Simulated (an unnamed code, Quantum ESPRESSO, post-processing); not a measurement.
# blue phosphorene, 1 layer in an electric field, part 5 of 5

Aim: how blue phosphorene, 1 layer screens a field along its normal, and what the field does to its bands.

Quantum ESPRESSO 7.5; plane-wave DFT, PBE, GBRV ultrasoft pseudopotentials; geometry and cross-check by the unnamed code with PAW datasets.

So far. Step 13 (Band structure: field 0.4 V/Å): Along this path the valence top lies between K and Γ and the conduction bottom between Γ and M. Step 14 (Valence density): The density integrates to 10.000 electrons, as the 10 of the input ask.

## Step 16: Charge moved by a field of 0.2 V/Å

This step gave:

```
largest charge moved across a plane : 0.001129 e/Å²
dipole step                         : -0.7496 eV
```

Table of planar mean by z:

| z (Å) | planar mean (e/Å³) |
| --- | --- |
| 2 | 3.1e-8 |
| 3 | 2.8e-7 |
| 4 | 2.4e-6 |
| 5 | 1.9e-5 |
| 6 | 1.3e-4 |
| 7 | 5.6e-4 |
| 8 | 2.7e-4 |
| 9 | 8.4e-5 |
| 10 | -1.4e-4 |
| 11 | -6.7e-4 |
| 12 | -1.8e-4 |
| 13 | -2.6e-5 |
| 14 | -3.0e-6 |
| 15 | -2.9e-7 |
| 16 | -2.7e-8 |

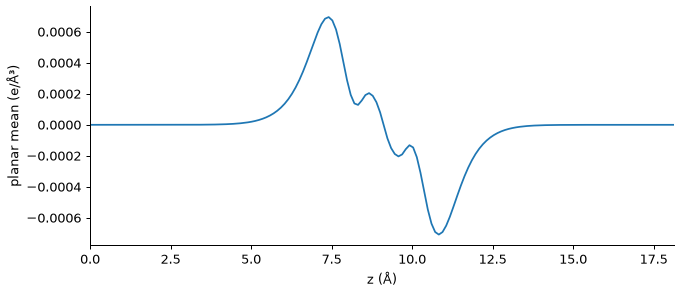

Planar mean against z.

Table of running integral, electrons below z by z:

| z (Å) | running integral, electrons below z (e/Å²) |
| --- | --- |
| 2 | 1.6e-8 |
| 4 | 1.3e-6 |
| 6 | 7.5e-5 |
| 8 | 9.7e-4 |
| 10 | 9.9e-4 |
| 12 | 8.4e-5 |
| 14 | 1.1e-6 |
| 16 | 9.2e-9 |

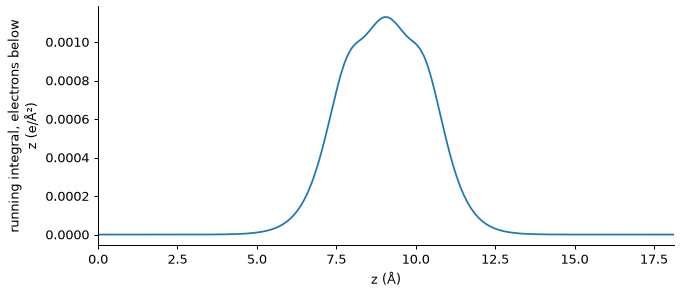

Running integral, electrons below z, plotted against z.

## Step 17: Polarisability from the dipole between 0 and 0.1 V/A

Read from the output:

```
change of slope in the vacuum : 0.09999 eV/Å
polarisability a cell         : 2.776 Å³
sheet polarisability 4πα/A    : 3.746 Å
```

The change of the potential energy, second field less first by z:

| z (Å) | change of the potential energy, second field less first (eV) |
| --- | --- |
| 0 | -0.361 |
| 2 | -0.524 |
| 4 | -0.324 |
| 6 | -0.127 |
| 8 | -0.00541 |
| 10 | 0.00279 |
| 12 | 0.106 |
| 14 | 0.302 |
| 16 | 0.502 |
| 18 | 0.0913 |

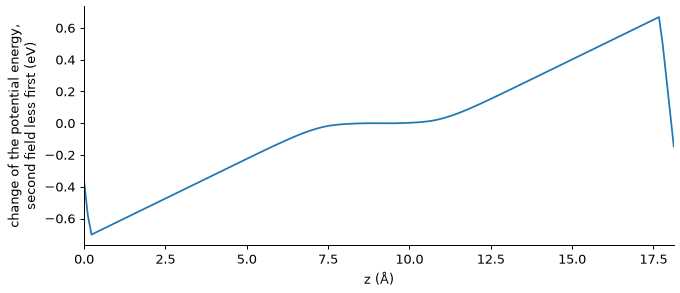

Change of the potential energy, second field less first, plotted against z.

## Step 18: Dipole against field

The dipole along the normal, dipole moment by applied field:

| applied field (V/Å) | dipole along the normal, dipole moment (e·Å) |
| --- | --- |
| 0.000 | 0 |
| 0.100 | 0.0193 |
| 0.200 | 0.0386 |
| 0.400 | 0.0772 |

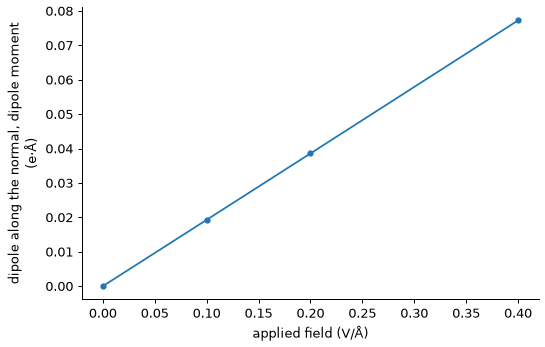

Dipole along the normal, dipole moment, plotted against applied field.

## Step 19: The same in the unnamed code: field 0.1 V/Å

As a check, the same structure is run in the unnamed code.

Level of this step: plane-wave DFT, PBE, unnamed-code PAW (unnamed code).

input.yaml reads:

```yaml
crystal:
  lattice:
    - [3.279559824, 0.0, 0.0]
    - [-1.639779912, 2.8401821208, 0.0]
    - [0.0, 0.0, 18.24]
  atoms:
    - { symbol: P, position: [0.6666666667, 0.3333333333, 0.4659560672] }
    - { symbol: P, position: [0.3333333333, 0.6666666667, 0.5340439328] }
kpoints:
  mp_grid: { grid: [12, 12, 1] }
hamiltonian:
  xc: pbe
scf:
  occupations: { method: fermi_dirac, width: 0.054 }
  convergence: { dr2_threshold: 1.0e-09 }
efield:
  axis: 3
  dipole_correction: true
  ramp_position: 0.97
  ramp_width: 0.04
  amplitude: 0.1
output:
  write_potential: true
  write_density: true
  volumetric_format: npy
```

Launch:

```sh
> dft run input.yaml --threads 2 --pin off --max-ram 4096MiB --backend cpu --events-out ev --progress --plain --runs-dir out
```

Numbers of over 12 decimals in the logs are rounded to 6 here.

Log:

```text
[...]
Crystal: 2 atoms, lattice volume = 169.897 Å³
Basis set: ecut = 420 eV, 3373 PW (Γ)
Bands: 9, of which v1, the nominal top of the filled ones, is band 5 counted from 1 (4 counted from 0)
Symmetry: 6 space group operations
k-points: 19 of 144 (time reversal used)
[...]
SCF iter   1: F=—  HF=-1511.421907 eV  |F-HF|=—  |Δ(HF+E_count)|=         —  Δρ=1.85e-2  dr2=4.34e-1  ethr=3.10e-3  p=0.019 e·Å  D=2.01e-2 V/Å  ΔV_dip=-0.37 eV  dr2_dipole=3.35e-6  V_vac-E_F(+/−)=6.35/5.05 eV  ⟨swp⟩=8.7  Hψ=1825  notcnv=0
[...]
SCF iter   9: F=-1511.324492 eV  HF=-1511.324492 eV  |F-HF|=2.62e-10  |Δ(HF+E_count)|=   4.23e-9  Δρ=4.42e-7  dr2=5.13e-10  ethr=1.00e-11  p=0.019 e·Å  D=2.06e-2 V/Å  ΔV_dip=-0.37 eV  dr2_dipole=4.80e-11  V_vac-E_F(+/−)=5.80/4.51 eV  ⟨swp⟩=5.1  Hψ=897  notcnv=0
SCF 1 converged in 9 iterations: F = -1511.324492 eV  dr2 = 5.13e-10
[...]
WARN: The output density's exchange-correlation potential varies sharply where the density is thin. Do not read a vacuum level from v_tot or v_xc, or from such a field of the output density. On a cell that repeats whose density bears no net charge and no dipole along the vacuum's axis use v_es (v_loc + v_h of the components); under efield.dipole_correction with no amplitude use v_es + v_field, which holds any externa [...]
SCF converged after 9 iterations
Free energy (F): -1511.324492 eV
[...]
Internal energy: -1511.324492 eV  (E = F + TS)
E sigma→0 (E₀):  -1511.324492 eV
Fermi energy:    -2.385661 eV
Dipole field:    D = 0.020540 V/Å  (p = 0.019285 e·Å, saw-weighted, corrected)
Work function:   not extracted (applied field tilts the vacuum); planar V_es + V_field profile in the machine report
[...]
--- Band table (eV; the first three rows and the last of 19) ---
[...]
```

It took 2.9 s on 2 threads of Arm Neoverse V1, shared host; peak memory 0.35 GiB; 5.7 s of CPU time.

Read from the output:

```
free energy             : -1511.3245 eV
Fermi energy            : -2.386 eV
dipole along the normal : 0.01929 e·Å
```

At 0.1 V/Å the unnamed code's dipole is 0.0193 e Å against 0.0193 from pw.x.

## Step 20: The same in the unnamed code: field -0.1 V/Å

input.yaml, as its differences from the input of step 19:

```diff
@@ -20,3 +20,3 @@
   ramp_width: 0.04
-  amplitude: 0.1
+  amplitude: -0.1
 output:
```

Log:

```text
[...]
Crystal: 2 atoms, lattice volume = 169.897 Å³
Basis set: ecut = 420 eV, 3373 PW (Γ)
Bands: 9, of which v1, the nominal top of the filled ones, is band 5 counted from 1 (4 counted from 0)
Symmetry: 6 space group operations
k-points: 19 of 144 (time reversal used)
[...]
Free energy (F): -1511.324492 eV
[...]
Internal energy: -1511.324492 eV  (E = F + TS)
E sigma→0 (E₀):  -1511.324492 eV
Fermi energy:    -2.414658 eV
Dipole field:    D = -0.020547 V/Å  (p = -0.019291 e·Å, saw-weighted, corrected)
Work function:   not extracted (applied field tilts the vacuum); planar V_es + V_field profile in the machine report
[...]
--- Band table (eV; the first three rows and the last of 19) ---
[...]
[key lines of the parts left out:]
SCF converged after 9 iterations
```

Run time: 2.8 s. Hardware: 2 threads; peak memory 0.35 GiB.

Numbers from this step:

```
Fermi energy            : -2.415 eV
dipole along the normal : -0.01929 e·Å
```

## Step 21: Dipole against field, the unnamed code

Table of dipole along the normal, dipole moment by applied field:

| applied field (V/Å) | dipole along the normal, dipole moment (e·Å) |
| --- | --- |
| -0.1000 | -0.0193 |
| 0.0000 | 3.8e-5 |
| 0.1000 | 0.0193 |

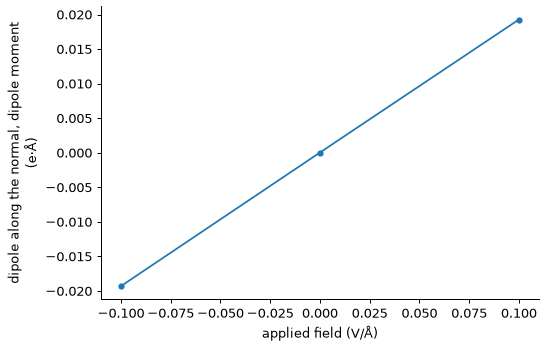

Dipole along the normal, dipole moment against applied field.

## Step 22: SCF with pw.x, with smearing = gaussian and degauss = 0.01

A sensitivity test on the input.

Level of this step: plane-wave DFT, PBE, GBRV ultrasoft pseudopotentials (Quantum ESPRESSO 7.5).

f1.w0.in reads:

```
&control
  prefix = 'f1.w0'
  outdir = './out'
  pseudo_dir = './pseudo'
  calculation = 'scf'
  tprnfor = .true.
  tefield = .true.
  dipfield = .true.
/
&system
  ibrav = 0
  nat = 2
  ntyp = 1
  ecutwfc = 40
  ecutrho = 200
  occupations = 'smearing'
  smearing = 'gaussian'
  degauss = 0.01
  edir = 3
  emaxpos = 0.97
  eopreg = 0.04
  eamp = 0.00194469
/
&electrons
  conv_thr = 1e-09
  mixing_beta = 0.4
  electron_maxstep = 120
  mixing_mode = 'plain'
/
ATOMIC_SPECIES
  P   30.9738  p_pbe_v1.5.uspp.F.UPF
CELL_PARAMETERS angstrom
  3.27955982395267 0.00000000000000 -0.00000000000000
  -1.63977991197633 2.84018212077383 0.00000000000000
  -0.00000000000000 0.00000000000000 18.24000000000000
ATOMIC_POSITIONS crystal
  P   0.666666666667 0.333333333333 0.465956067227
  P   0.333333333333 0.666666666667 0.534043932773
K_POINTS automatic
  12 12 1 0 0 0
```

Launch:

```sh
> OMP_NUM_THREADS=1 mpirun -n 2 pw.x -nk 2 -in f1.w0.in > f1.w0.out
```

Log:

```text
[banner, memory and clock lines left out]
Program PWSCF v.7.5 starts
[citation notice left out]

[...]
bravais-lattice index     =            0
     lattice parameter (alat)  =       6.1975  a.u.
     unit-cell volume          =    1146.5241 (a.u.)^3
     number of atoms/cell      =            2
     number of atomic types    =            1
     number of electrons       =        10.00
     number of Kohn-Sham states=            9
     kinetic-energy cutoff     =      40.0000  Ry
     charge density cutoff     =     200.0000  Ry
     scf convergence threshold =      1.0E-09
     mixing beta               =       0.4000
     number of iterations used =            8  plain     mixing
     Exchange-correlation=  SLA  PW   PBX  PBC
                           (   1   4   3   4   0   0   0)

[...]
PseudoPot. # 1 for P  read from file:
     ./pseudo/p_pbe_v1.5.uspp.F.UPF
     Pseudo is Ultrasoft + core correction, Zval =  5.0
     Generated by new atomic code, or converted to UPF format
     Using radial grid of  903 points,  6 beta functions with:
                l(1) =   0
                l(2) =   0
                l(3) =   1
                l(4) =   1
                l(5) =   2
                l(6) =   2
     Q(r) pseudized with  8 coefficients,  rinner =    1.300   1.300   1.300
                                                       1.300   1.300

     atomic species   valence    mass     pseudopotential
     P                 5.00    30.97380     P ( 1.00)

     No symmetry found

[...]
number of k points=    74  Gaussian smearing, width (Ry)=  0.0100
[...]
Dense  grid:    54611 G-vectors     FFT dimensions: (  27,  27, 160)

     Smooth grid:    39175 G-vectors     FFT dimensions: (  25,  25, 144)

     Initial potential from superposition of free atoms

     starting charge       9.9997, renormalised to      10.0000

     negative rho (up, down):  7.228E-05 0.000E+00

     Adding external electric field

     Computed dipole along edir(3) :
        Dipole               -0.0000 Ry au,         -0.0000 Debye
        Dipole field         -0.0000 Ry au,

        E field amplitude [Ha a.u.]:  1.9447E-03
        Potential amp.        0.1287 Ry
        Total length         33.0899 bohr

     Starting wfcs are    8 randomized atomic wfcs +    1 random wfcs

     Self-consistent Calculation

     iteration #  1     ecut=    40.00 Ry     beta= 0.40
     Davidson diagonalization with overlap
     ethr =  1.00E-02,  avg # of iterations =  4.8

     Threshold (ethr) on eigenvalues was too large:
     Diagonalizing with lowered threshold

     Davidson diagonalization with overlap
     ethr =  3.29E-04,  avg # of iterations =  3.7

     negative rho (up, down):  1.120E-04 0.000E+00

     Adding external electric field

     Computed dipole along edir(3) :
        Dipole                0.0801 Ry au,          0.2037 Debye
        Dipole field          0.0009 Ry au,

        E field amplitude [Ha a.u.]:  1.9447E-03
        Potential amp.        0.0706 Ry
        Total length         33.0899 bohr

     total energy              =     -31.03196377 Ry
     estimated scf accuracy    <       0.03295683 Ry

     iteration #  2     ecut=    40.00 Ry     beta= 0.40
[...]
negative rho (up, down):  1.384E-04 0.000E+00

[...]
Dipole               -0.0290 Ry au,         -0.0736 Debye
[...]
E field amplitude [Ha a.u.]:  1.9447E-03
[...]
total energy              =     -31.02990475 Ry
     estimated scf accuracy    <       0.01573748 Ry

     iteration #  3     ecut=    40.00 Ry     beta= 0.40
[...]
negative rho (up, down):  1.557E-04 0.000E+00

[...]
Dipole                0.0388 Ry au,          0.0986 Debye
[...]
E field amplitude [Ha a.u.]:  1.9447E-03
[...]
total energy              =     -31.03072643 Ry
     estimated scf accuracy    <       0.01574451 Ry

     iteration #  4     ecut=    40.00 Ry     beta= 0.40
[...]
negative rho (up, down):  1.633E-04 0.000E+00

[...]
Dipole                0.0391 Ry au,          0.0993 Debye
[...]
E field amplitude [Ha a.u.]:  1.9447E-03
[...]
total energy              =     -31.03230779 Ry
     estimated scf accuracy    <       0.00014816 Ry

     iteration #  5     ecut=    40.00 Ry     beta= 0.40
[...]
negative rho (up, down):  1.671E-04 0.000E+00

[...]
Dipole                0.0365 Ry au,          0.0929 Debye
[...]
E field amplitude [Ha a.u.]:  1.9447E-03
[...]
total energy              =     -31.03243322 Ry
     estimated scf accuracy    <       0.00003193 Ry

     iteration #  6     ecut=    40.00 Ry     beta= 0.40
[...]
negative rho (up, down):  1.691E-04 0.000E+00

[...]
Dipole                0.0363 Ry au,          0.0922 Debye
[...]
E field amplitude [Ha a.u.]:  1.9447E-03
[...]
total energy              =     -31.03244103 Ry
     estimated scf accuracy    <       0.00000234 Ry

     iteration #  7     ecut=    40.00 Ry     beta= 0.40
[...]
negative rho (up, down):  1.708E-04 0.000E+00

[...]
Dipole                0.0364 Ry au,          0.0926 Debye
[...]
E field amplitude [Ha a.u.]:  1.9447E-03
[...]
total energy              =     -31.03244336 Ry
     estimated scf accuracy    <       0.00000010 Ry

     iteration #  8     ecut=    40.00 Ry     beta= 0.40
[...]
negative rho (up, down):  1.718E-04 0.000E+00

[...]
Dipole                0.0365 Ry au,          0.0927 Debye
[...]
E field amplitude [Ha a.u.]:  1.9447E-03
[...]
total energy              =     -31.03244348 Ry
     estimated scf accuracy    <       0.00000001 Ry

     iteration #  9     ecut=    40.00 Ry     beta= 0.40
[...]
negative rho (up, down):  1.736E-04 0.000E+00

[...]
Dipole                0.0364 Ry au,          0.0924 Debye
[...]
E field amplitude [Ha a.u.]:  1.9447E-03
[...]
End of self-consistent calculation

          k = 0.0000 0.0000 0.0000 (  4917 PWs)   bands (ev):

   -17.4872  -9.7721  -3.7778  -3.4971  -3.4971   0.3991   0.5308   0.5308
     1.8891

          k = 0.0000 0.0962 0.0000 (  4921 PWs)   bands (ev):

   -17.3754  -9.6979  -4.3803  -3.7448  -3.7125   0.2122   0.8467   1.2573
     2.0310

[...]
the Fermi energy is    -2.3626 ev

!    total energy              =     -31.03244350 Ry
     estimated scf accuracy    <          7.0E-10 Ry
     smearing contrib. (-TS)   =      -0.00000000 Ry
     internal energy E=F+TS    =     -31.03244350 Ry

     The total energy is F=E-TS. E is the sum of the following terms:
     one-electron contribution =    -146.37158671 Ry
     hartree contribution      =      74.60767641 Ry
     xc contribution           =     -11.76498970 Ry
     ewald contribution        =      52.49658346 Ry
     electric field correction =      -0.00012696 Ry

     convergence has been achieved in   9 iterations

     negative rho (up, down):  1.736E-04 0.000E+00

     Forces acting on atoms (cartesian axes, Ry/au):

     atom    1 type  1   force =     0.00000006    0.00000003    0.00042498
     atom    2 type  1   force =    -0.00000006   -0.00000003   -0.00042498

     Total force =     0.000601     Total SCF correction =     0.000067
     SCF correction compared to forces is large: reduce conv_thr to get better values

[...]
```

Beside the run it was changed from:

| quantity | this run | unchanged run | difference |
| --- | --- | --- | --- |
| dipole along the normal (e·Å) | 0.01924 | 0.01928 | -4.2e-5 |
| free energy (eV) | -422.2179 | -422.2179 | 0 |
| SCF iterations | 9 | 7 |  |

The free energy moves by +0 meV an atom.

This run starts from superposed atoms, the unchanged one from a saved density, so their iteration counts don't compare.

The physical values in this table move by up to 0.22 %.

## Step 23: Worked from the printed numbers

α = Δp/E = (0.01928 − (0.00000)) e Å / 0.1 V/Å = 0.1928 e Å²/V; times e/(4πε₀) = 14.40 V Å this is 2.776 Å³. With A = 9.315 Å², 4πα/A = 3.745 Å.

## Step 24: Outcome

| Quantity | Value |
| --- | --- |
| polarisability along the normal, a cell | 2.78 Å³ |
| sheet polarisability 4πα/A | 3.75 Å |
| dipole without a field | 0 e·Å |
| Kohn-Sham ionisation potential, upper face | 6.17 eV |
| gap along the path at 0 V/Å | 1.93 eV |
| gap along the path at 0.2 V/Å | 1.93 eV |
| gap along the path at 0.4 V/Å | 1.93 eV |

The sheet answers a field with a polarisability of 2.78 Å³ a cell, or 4πα/A = 3.75 Å (PBE, GBRV ultrasoft). In pw.x the dipole follows the field linearly over the range tried. A perfect conductor 3.75 Å thick would screen alike; the outer atoms lie 1.24 Å apart. At 0.1 V/Å the sheet takes 0.375 eV off the potential drop. At 0.2 V/Å the gap along the path is unchanged within 0.01 eV. Quantum ESPRESSO and the unnamed code give 2.776 and 2.777 Å³ for the polarisability (pw.x from 0 and 0.1 V/Å, the unnamed code from ±0.1 V/Å), which agree. The ions stay at their zero-field places, so this is the electrons' response alone. Semilocal gaps are too small, and in strong fields empty levels can belong to the vacuum.

[Logs are printed without paths, hosts, clocks, repeated set-up lines and the standing remarks that a program may print on its own settings, such as how far it seeks lower states.]

[Hosts, paths, dates, database ids (printed as entryN), source tags and the programs' standing remarks are cut or masked in the printed files.]

[Maps of the electrostatic potential energy from the unnamed code leave out the sawtooth potential of an applied field or a dipole correction, so their vacuum need not be flat; planar profiles and work functions include it.]
